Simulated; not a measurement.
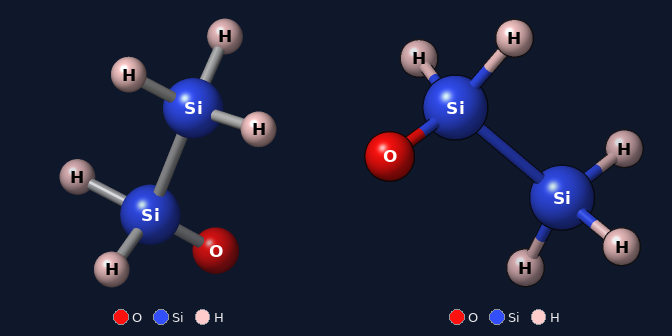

The same structure drawn twice, from different directions.

Charge −1, singlet. The computed structure is the end point of a PBE0-D4/def2-TZVPD optimisation. No frequency run is at hand to confirm it as a minimum.

Q: What is the molecular formula?

A: H₅OSi₂⁻, 8 atoms: 5 hydrogen, 1 oxygen and 2 silicon.

Q: What is its SMILES?

A: [O-][SiH2][SiH3]

Q: Name functional groups in it.

A: Among them: Si–H bond, Si–O bond.

Q: How many atoms are distinct by symmetry?

A: 6: 1 O, 1 Si, 1 Si, 2 H, 2 H, 1 H.

A run of the PBE0-D4/def2-TZVPD relaxation behind this (8 atoms in its input) took 19 s of wall time on 2 threads of Arm Neoverse V2. The host was shared, so the time is rough. The program was a development build.
